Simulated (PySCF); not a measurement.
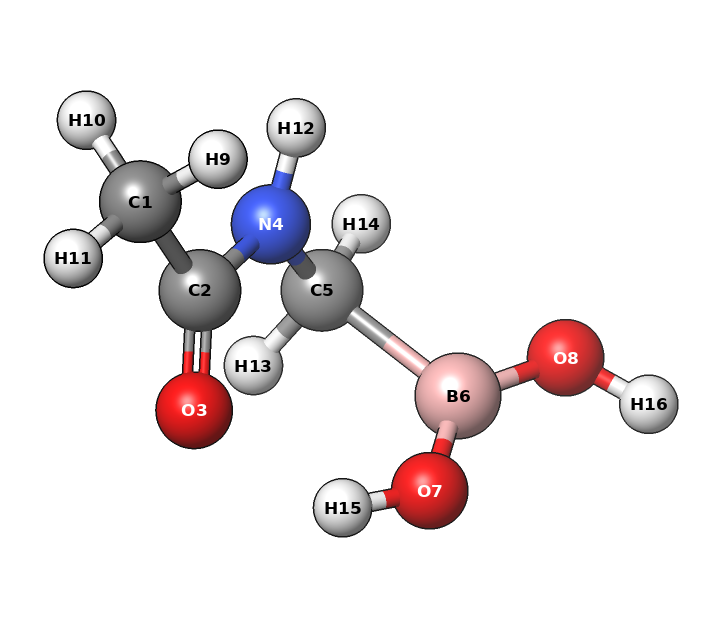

Charge +1, doublet. Computed geometry: GFN2-xTB optimisation. No frequency run is at hand to confirm it as a minimum. Level of theory: UKS B3LYP, pcH-1 on B C H N O, non-relativistic (PySCF 2.14.0).

Give the isotropic hyperfine couplings (Fermi-contact term alone) of C1, C2, O3, N4, C5, B6, O7, O8, H9, H10, H11, H12, H13, H14, H15, H16.

```tsv
atom	isotope	a_iso (MHz)
C1	13C	−1.1
C2	13C	−16.6
O3	17O	−8.6
N4	14N	17.9
C5	13C	8.6
B6	11B	80.5
O7	17O	−1.6
O8	17O	−60.8
H9	1H	−2.1
H10	1H	6.7
H11	1H	−1.8
H12	1H	−31.7
H13	1H	98.3
H14	1H	29.2
H15	1H	0.6
H16	1H	39.1
```

The geometry is semi-empirical. Around B such bond lengths and angles can be off by a tenth of an ångström or more and by several degrees, and values that hang on the shape move with them.

The PySCF run behind this (16 atoms in its input) took 76 s of wall time on one thread of Arm Neoverse V2, with a peak memory of 1.1 GiB. The host was shared with other jobs.
